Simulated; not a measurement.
# PtC2: what a guessed cell relaxes into

Aim: relax a trial structure of PtC2 and see where it ends.

Method: DFT PBE, scalar-relativistic, plane waves, PAW.

## Step 1: The system as given

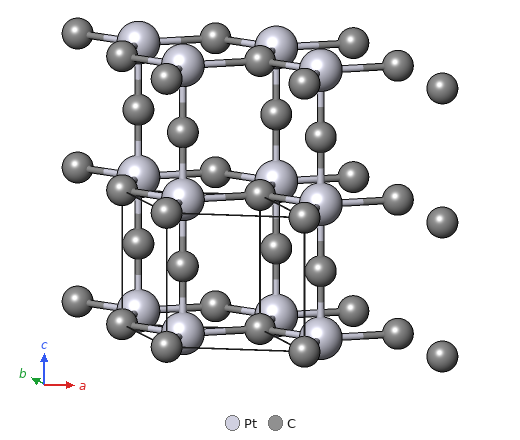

Start, viewed slightly off an axis; platinum light grey, carbon grey. 2×2×2 cells are drawn. Atoms on the faces are drawn again on the opposite ones.

Coordinates:

```
CELL_PARAMETERS angstrom
3.69064 0.00000 0.00000
-1.84532 3.19619 0.00000
0.00000 0.00000 3.56636
ATOMIC_POSITIONS crystal
Pt 0.33333 0.66667 0.00000
C 0.33333 0.66667 0.50000
C 0.00000 0.00000 0.00000
```

Recipe of the guess: random cell by space group and Wyckoff sites (P-6m2, No. 187). The dimensions are guesses.

## Step 2: A first look at the guess

Input file input.yaml:

```yaml
crystal:
  lattice:
    - [3.69064153, 0.0, 0.0]
    - [-1.84532076, 3.19618932, 0.0]
    - [0.0, 0.0, 3.56635786]
  atoms:
    - { symbol: Pt, position: [0.33333333, 0.66666667, 0.0] }
    - { symbol: C, position: [0.33333333, 0.66666667, 0.5] }
    - { symbol: C, position: [0.0, 0.0, 0.0] }
basis:
  ecutwfc: 420
kpoints:
  mp_grid: { grid: [6, 6, 6] }
hamiltonian:
  xc: pbe
scf:
  occupations: { method: gaussian, width: 0.1 }
  lower_state_search: "off"
output:
  forces: true
  stress: true
  eigenvalues: true
```

On the command line:

```console
dft run input.yaml --threads 1 --pin off --max-ram 2560MiB --backend cpu --events-out ev --progress --plain --runs-dir out
```

Output (excerpt; [...] marks lines left out):

```text
Warning: RAYON_NUM_THREADS=1 ignored (pool sized by the plan → 1); use --threads N
[...]
Pseudopotentials: kind: paw
Pseudopotential: Pt, paw, valence charge 18, recommended cutoff 420 eV (normal), Pt.paw
Pseudopotential: C, paw, valence charge 4, recommended cutoff 420 eV (normal), C.paw
Functional definition: PBE
[...]
Crystal: 3 atoms, lattice volume = 42.069 Å³
Basis set: ecut = 420 eV, 827 PW (Γ), exchange–correlation on 50×50×48 points (8 copies of the dense FFT grid, shifted against one another)
Bands: 17, of which v1, the nominal top of the filled ones, is band 13 counted from 1 (12 counted from 0)
Symmetry: 12 space group operations
Space group: P-6m2 (ITA 187), of the structure as read, at distance tolerance 3.5e-5 Å
[...]
SCF converged after 7 iterations
Free energy (F): -13017.530800 eV
[...]
E sigma→0 (E₀):  -13017.525041 eV
Entropy (-TS):   -0.011518 eV (-3.839 meV/atom)
Fermi energy:    10.734493 eV
[...]
--- Forces (eV/Å), atoms counted from 1 ---
  atom   1  Pt    -0.00000000     0.00000000     0.00000000
  atom   2  C      0.00000000     0.00000000     0.00000000
  atom   3  C      0.00000000     0.00000000     0.00000000
[...]
--- Stress (GPa, compression-positive) ---
       -3.924892      -0.000000       0.000000
       -0.000000      -3.924892       0.000000
        0.000000       0.000000      66.246074
  P = ⅓ Tr σ = 19.4654 GPa (194.654 kbar)
--- Band table (eV; the first three rows and the last of 28) ---
  k-point 0: bands = ["-89.9182", "-44.6835", "-43.8715", "-43.8715", "-3.4668", "-0.9070", "4.0727", "4.0727", "6.0741", "6.0741", "8.1227", "9.6662", "9.6662", "11.4767", "11.9976", "14.4188", "14.4188"]
[...]
```

Run time: 4.7 s. Hardware: 1 thread of Intel Xeon at 2.50GHz (Skylake/Cascade Lake), shared host; peak memory 0.32 GiB.

From the probe: pressure 19.5 GPa, largest force 0.00 eV/Å, gap on this mesh none (metal). A cheap, loose relaxation comes first.

[end of part 1 of 3]
